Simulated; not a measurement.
# BF2H3N with multiplicity 2: reaction (atom abstraction by a radical), part 2 of 4

Wanted: the energy profile along the reaction (atom abstraction by a radical), from relaxed end points and a band of images. Meant to form: H2–F7; to break: B1–H2. The start is a guess near the saddle point, from which both ends are pulled out.

UKS PBE0-D4/def2-SVP. Earlier steps stand in the parts before.

**5. Pulling towards end B**

Springs on the bonds that form and break draw the guess towards this end; the thresholds are loose.

Input file input.yaml:

```yaml
crystal:
  periodic: [false, false, false]
  atoms:
    - { symbol: B, position_ang: [0.0, 0.0, 0.0] }
    - { symbol: H, position_ang: [0.0, 0.0, 1.44] }
    - { symbol: F, position_ang: [1.1431, 0.0, -0.66] }
    - { symbol: "N", position_ang: [-1.3423, 0.0, -0.775] }
    - { symbol: H, position_ang: [-2.0112, -0.8164, -0.6764] }
    - { symbol: H, position_ang: [-1.5914, 0.8164, -1.4036] }
    - { symbol: F, position_ang: [0.0, 0.0, 2.66] }
magnetization:
  spin_polarized: true
  initial_magnetization: 1
basis:
  gaussian: { orbitals: def2-SVP }
hamiltonian:
  xc: pbe0
  dispersion: d4
relax:
  f_tol: 0.15
  max_steps: 25
  restrain:
    - { distance: [1, 6], at: 0.92, k: 30.0 }
    - { distance: [0, 1], at: 2.39, k: 30.0 }
```

The run is started by

```bash
> dft run input.yaml --threads 2 --pin off --max-ram 3072MiB --backend cpu --events-out ev --progress --plain --runs-dir out
```

What it wrote, cut to the lines that bear on the results:

```text
Warning: RAYON_NUM_THREADS=2 ignored (pool sized by the plan → 2); use --threads N
[...]
Functional definition: PBE0
[...]
773 factors; integrals over basis functions are off by at most 3.9e-4 eV
[...]
mean field -7634.19309617 eV, -280.5514216424 hartree, gradient 8.3e-5 eV, S^2 0.757487; 0 other end points of the search recorded, 0 dependent functions left out
[...]
reference -7634.19311606 eV, -280.5514223732 hartree; 17, 16 occupied and 54, 55 virtual orbitals, 773 factors
[...]
relax step  12: F+E_penalty+E_count = -7635.82368748 eV  Δ(F+E_penalty+E_count) = +1.724e-2 eV  max|allowed force component| = 1.223e0 eV/Å  E_restraint = 0.02868564 eV  max|allowed force component, restraints' pulls added| = 2.162e0 eV/Å  Δτ_max = 0.1961 Å  (32 SCF iters, rejected (line search))
  distance H 1 - F 6 = 0.9636 Å
  distance B 0 - H 1 = 2.3861 Å
[...]
```

**6. The log goes on: pulled along the bonds that form and break, towards end B**

The log, continued:

```text
773 factors; integrals over basis functions are off by at most 4.1e-4 eV
mean field -7635.79117316 eV, -280.6101498885 hartree, gradient 1.8e-5 eV, S^2 0.752696; 0 other end points of the search recorded, 0 dependent functions left out
the calculation of the forces begins
reference -7635.79119564 eV, -280.6101507147 hartree; 17, 16 occupied and 54, 55 virtual orbitals, 773 factors
relax step  13: F+E_penalty+E_count = -7635.84971804 eV  Δ(F+E_penalty+E_count) = -8.791e-3 eV  max|allowed force component| = 2.840e-1 eV/Å  E_restraint = 0.00154743 eV  max|allowed force component, restraints' pulls added| = 1.418e-1 eV/Å  Δτ_max = 0.0978 Å  (32 SCF iters, accepted)
  distance H 1 - F 6 = 0.9264 Å
  distance B 0 - H 1 = 2.3821 Å
these checks for a lower state are left out or cut short: starts, cluster_reference, orbital_swaps, neighbouring_geometries, increment
774 factors; integrals over basis functions are off by at most 4.4e-4 eV
mean field -7635.79796656 eV, -280.6103995411 hartree, gradient 1.6e-5 eV, S^2 0.752730; 0 other end points of the search recorded, 0 dependent functions left out
the calculation of the forces begins
reference -7635.79798918 eV, -280.6104003727 hartree; 17, 16 occupied and 54, 55 virtual orbitals, 774 factors
relax step  14: F+E_penalty+E_count = -7635.85680619 eV  Δ(F+E_penalty+E_count) = -7.088e-3 eV  max|allowed force component| = 2.690e-1 eV/Å  E_restraint = 0.00396712 eV  max|allowed force component, restraints' pulls added| = 6.115e-1 eV/Å  Δτ_max = 0.0975 Å  (32 SCF iters, accepted)
  distance H 1 - F 6 = 0.9354 Å
  distance B 0 - H 1 = 2.3849 Å
these checks for a lower state are left out or cut short: starts, cluster_reference, orbital_swaps, neighbouring_geometries, increment
774 factors; integrals over basis functions are off by at most 4.7e-4 eV
mean field -7635.80551894 eV, -280.6106770863 hartree, gradient 1.4e-5 eV, S^2 0.752772; 0 other end points of the search recorded, 0 dependent functions left out
the calculation of the forces begins
reference -7635.80554156 eV, -280.6106779175 hartree; 17, 16 occupied and 54, 55 virtual orbitals, 774 factors
relax step  15: F+E_penalty+E_count = -7635.86498382 eV  Δ(F+E_penalty+E_count) = -8.178e-3 eV  max|allowed force component| = 5.699e-1 eV/Å  E_restraint = 0.00851477 eV  max|allowed force component, restraints' pulls added| = 1.087e0 eV/Å  Δτ_max = 0.1449 Å  (32 SCF iters, accepted)
  distance H 1 - F 6 = 0.9436 Å
  distance B 0 - H 1 = 2.3869 Å
these checks for a lower state are left out or cut short: starts, cluster_reference, orbital_swaps, neighbouring_geometries, increment
775 factors; integrals over basis functions are off by at most 4.9e-4 eV
mean field evaluation 128: about -7635.8384 eV, gradient 1.8e-5 eV
mean field -7635.83838240 eV, -280.6118847962 hartree, gradient 1.8e-5 eV, S^2 0.752737; 0 other end points of the search recorded, 0 dependent functions left out
the calculation of the forces begins
reference -7635.83840527 eV, -280.6118856364 hartree; 17, 16 occupied and 54, 55 virtual orbitals, 775 factors
relax step  16: F+E_penalty+E_count = -7635.89918891 eV  Δ(F+E_penalty+E_count) = -3.421e-2 eV  max|allowed force component| = 2.235e-1 eV/Å  E_restraint = 0.00196838 eV  max|allowed force component, restraints' pulls added| = 2.876e-1 eV/Å  Δτ_max = 0.2000 Å  (31 SCF iters, accepted)
  distance H 1 - F 6 = 0.9304 Å
  distance B 0 - H 1 = 2.3853 Å
these checks for a lower state are left out or cut short: starts, cluster_reference, orbital_swaps, neighbouring_geometries, increment
775 factors; integrals over basis functions are off by at most 5.0e-4 eV
mean field -7635.85485947 eV, -280.6124903173 hartree, gradient 1.3e-5 eV, S^2 0.752756; 0 other end points of the search recorded, 0 dependent functions left out
the calculation of the forces begins
reference -7635.85488236 eV, -280.6124911585 hartree; 17, 16 occupied and 54, 55 virtual orbitals, 775 factors
relax step  17: F+E_penalty+E_count = -7635.91601582 eV  Δ(F+E_penalty+E_count) = -1.683e-2 eV  max|allowed force component| = 3.061e-1 eV/Å  E_restraint = 0.00272726 eV  max|allowed force component, restraints' pulls added| = 3.792e-1 eV/Å  Δτ_max = 0.1953 Å  (31 SCF iters, accepted)
  distance H 1 - F 6 = 0.9319 Å
  distance B 0 - H 1 = 2.3963 Å
these checks for a lower state are left out or cut short: starts, cluster_reference, orbital_swaps, neighbouring_geometries, increment
774 factors; integrals over basis functions are off by at most 5.0e-4 eV
mean field -7635.85022408 eV, -280.6123199697 hartree, gradient 2.0e-5 eV, S^2 0.752809; 0 other end points of the search recorded, 0 dependent functions left out
the calculation of the forces begins
reference -7635.85024715 eV, -280.6123208174 hartree; 17, 16 occupied and 54, 55 virtual orbitals, 774 factors
relax step  18: F+E_penalty+E_count = -7635.91272003 eV  Δ(F+E_penalty+E_count) = +3.296e-3 eV  max|allowed force component| = 1.209e0 eV/Å  E_restraint = 0.02033810 eV  max|allowed force component, restraints' pulls added| = 2.221e0 eV/Å  Δτ_max = 0.1945 Å  (32 SCF iters, rejected (line search))
  distance H 1 - F 6 = 0.9568 Å
  distance B 0 - H 1 = 2.3920 Å
these checks for a lower state are left out or cut short: starts, cluster_reference, orbital_swaps, neighbouring_geometries, increment
775 factors; integrals over basis functions are off by at most 4.9e-4 eV
mean field -7635.86814425 eV, -280.6129785240 hartree, gradient 1.8e-5 eV, S^2 0.752755; 0 other end points of the search recorded, 0 dependent functions left out
the calculation of the forces begins
reference -7635.86816715 eV, -280.6129793653 hartree; 17, 16 occupied and 54, 55 virtual orbitals, 775 factors
relax step  19: F+E_penalty+E_count = -7635.92994205 eV  Δ(F+E_penalty+E_count) = -1.393e-2 eV  max|allowed force component| = 1.337e-1 eV/Å  E_restraint = 0.00139530 eV  max|allowed force component, restraints' pulls added| = 2.027e-1 eV/Å  Δτ_max = 0.0972 Å  (32 SCF iters, accepted)
  distance H 1 - F 6 = 0.9296 Å
  distance B 0 - H 1 = 2.3903 Å
these checks for a lower state are left out or cut short: starts, cluster_reference, orbital_swaps, neighbouring_geometries, increment
774 factors; integrals over basis functions are off by at most 5.0e-4 eV
mean field -7635.87006281 eV, -280.6130490296 hartree, gradient 2.2e-5 eV, S^2 0.752760; 0 other end points of the search recorded, 0 dependent functions left out
the calculation of the forces begins
reference -7635.87008575 eV, -280.6130498725 hartree; 17, 16 occupied and 54, 55 virtual orbitals, 774 factors
relax step  20: F+E_penalty+E_count = -7635.93253402 eV  Δ(F+E_penalty+E_count) = -2.592e-3 eV  max|allowed force component| = 2.054e-1 eV/Å  E_restraint = 0.00098963 eV  max|allowed force component, restraints' pulls added| = 1.134e-1 eV/Å  Δτ_max = 0.1000 Å  (32 SCF iters, accepted)
  distance H 1 - F 6 = 0.9276 Å
  distance B 0 - H 1 = 2.3871 Å
774 factors; integrals over basis functions are off by at most 5.0e-4 eV
mean field evaluation 160: about -7625.5115 eV, gradient 5.1e1 eV
mean field -7635.87006281 eV, -280.6130490296 hartree, gradient 2.2e-5 eV, S^2 0.752760; 1 other end points of the search recorded, 0 dependent functions left out
the calculation of the forces begins
reference -7635.87008575 eV, -280.6130498725 hartree; 17, 16 occupied and 54, 55 virtual orbitals, 774 factors
Total energy: -7635.93255696 eV, -280.6153456473 hartree
Atom 0 at     0.302851     0.089852    -0.451703 Å, force    -0.057644     0.073460     0.147849 eV/Å
Atom 1 at    -0.055059    -0.179053     1.893037 Å, force     0.205355     0.022600    -0.180338 eV/Å
Atom 2 at     1.125519     0.299896    -1.459553 Å, force     0.113371    -0.039303    -0.083119 eV/Å
Atom 3 at    -1.072156     0.043276    -0.544214 Å, force     0.005441    -0.013928     0.001205 eV/Å
Atom 4 at    -1.637743    -0.083814     0.284521 Å, force    -0.043841    -0.056518     0.081555 eV/Å
Atom 5 at    -1.577398     0.138405    -1.417627 Å, force    -0.035623     0.033873    -0.087947 eV/Å
Atom 6 at    -0.887814    -0.308562     2.280540 Å, force    -0.187060    -0.020183     0.120795 eV/Å
Dipole moment:    -0.220808     0.026141    -0.194180 e Å
```

It took 38 s on 2 threads of Arm Neoverse V1, shared host; peak memory 0.16 GiB.

Relaxation path:

```tsv
step	energy from step 1 (eV)	largest force component (eV/Å)
1	0.0000	2.9674
2	-0.7660	2.4255
3	-0.5932	6.7512
4	-1.1530	1.3929
5	-1.3820	2.1493
6	-1.4909	1.4098
7	-1.5592	0.4414
8	-1.5770	0.4649
9	-1.5779	0.2941
10	-1.5802	0.4647
11	-1.5878	0.4318
12x	-1.5705	1.2231
13	-1.5965	0.2840
14	-1.6036	0.2690
15	-1.6118	0.5699
16	-1.6460	0.2235
17	-1.6628	0.3061
18x	-1.6595	1.2091
19	-1.6768	0.1337
20	-1.6794	0.2054
```

Step 1 is the start. 2 steps were tried and not accepted (12, 18; marked x where the table lists them). Energies and forces in the table leave out the springs, which the log lists apart; the run stops on the force with the springs' pull added.

After: Bond lengths: B1–F3 1.318 Å, B1–N4 1.379 Å, N4–H5 1.011 Å, N4–H6 1.013 Å, H2–F7 0.928 Å. Angles: F3–B1–N4 125.2°, B1–N4–H5 120.5°, B1–N4–H6 123.5°, H5–N4–H6 116.1°.

Pairs that crossed the distance rule for bonds on the way: came closer H2–F7.

**7. Relaxing end B**

It starts where the restrained run ended.

Input file input.yaml:

```yaml
crystal:
  periodic: [false, false, false]
  atoms:
    - { symbol: B, position_ang: [0.302851, 0.089852, -0.451703] }
    - { symbol: H, position_ang: [-0.055059, -0.179053, 1.893037] }
    - { symbol: F, position_ang: [1.125519, 0.299896, -1.459553] }
    - { symbol: "N", position_ang: [-1.072156, 0.043276, -0.544214] }
    - { symbol: H, position_ang: [-1.637743, -0.083814, 0.284521] }
    - { symbol: H, position_ang: [-1.577398, 0.138405, -1.417627] }
    - { symbol: F, position_ang: [-0.887814, -0.308562, 2.28054] }
magnetization:
  spin_polarized: true
  initial_magnetization: 1
basis:
  gaussian: { orbitals: def2-SVP }
hamiltonian:
  xc: pbe0
  dispersion: d4
relax:
  f_tol: 0.03
  max_steps: 50
output:
  orbitals: {}
```

The run is started by

```bash
> dft run input.yaml --threads 2 --pin off --max-ram 3072MiB --backend cpu --events-out ev --progress --plain --runs-dir out
```

What it wrote, cut to the lines that bear on the results:

```text
Warning: RAYON_NUM_THREADS=2 ignored (pool sized by the plan → 2); use --threads N
[...]
[... 1 set-up line as earlier in the session ...]
[...]
769 factors; integrals over basis functions are off by at most 5.0e-4 eV
[...]
mean field -7635.87002875 eV, -280.6130477780 hartree, gradient 3.8e-5 eV, S^2 0.752760; 0 other end points of the search recorded, 0 dependent functions left out
[...]
reference -7635.87005095 eV, -280.6130485940 hartree; 17, 16 occupied and 54, 55 virtual orbitals, 769 factors
[...]
Atom 2 at     1.154208     0.270044    -1.286230 Å, force    -0.006697     0.000368     0.004180 eV/Å
Atom 3 at    -1.126103     0.046008    -0.548480 Å, force     0.012170     0.001326     0.002614 eV/Å
Atom 4 at    -1.744615    -0.089372     0.242536 Å, force    -0.001632     0.001123    -0.000704 eV/Å
Atom 5 at    -1.570488     0.135855    -1.456898 Å, force    -0.002556    -0.000731    -0.000475 eV/Å
Atom 6 at    -0.749054    -0.285587     2.274875 Å, force     0.009422    -0.000555    -0.005894 eV/Å
Dipole moment:    -0.261250     0.027707    -0.349021 e Å
```

It took 19 s on 2 threads of Arm Neoverse V1, shared host; peak memory 0.16 GiB.

Step by step:

```tsv
step	energy from step 1 (eV)	largest force component (eV/Å)
1	0.0000	0.2053
2x	0.0019	0.8105
3	-0.0118	0.1567
4	-0.0182	0.1582
5	-0.0201	0.1153
6x	-0.0198	0.0343
7	-0.0207	0.0510
8	-0.0208	0.0339
9	-0.0209	0.0122
```

Step 1 is the start. 2 steps were tried and not accepted (2, 6; marked x where the table lists them).

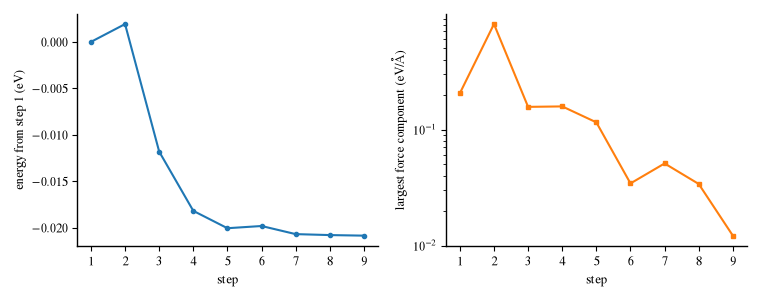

Energy and largest force along the relaxation.

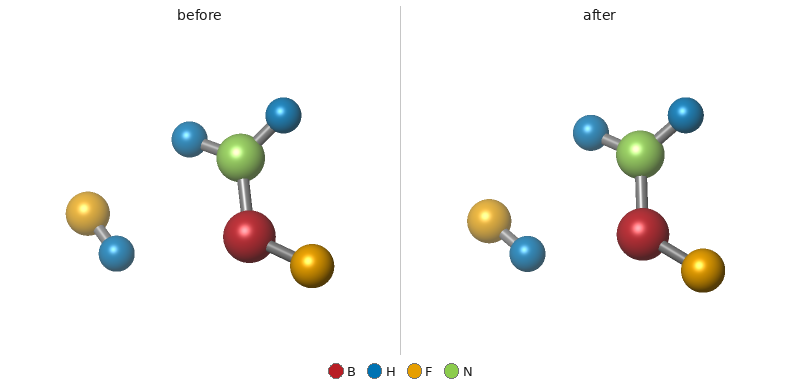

Before and after, at one scale.

After: Bond lengths: B1–F3 1.319 Å, B1–N4 1.379 Å, N4–H5 1.013 Å, N4–H6 1.015 Å, H2–F7 0.940 Å. Angles: F3–B1–N4 126.3°, B1–N4–H5 119.9°, B1–N4–H6 123.8°, H5–N4–H6 116.3°.

[end of part 2 of 4]
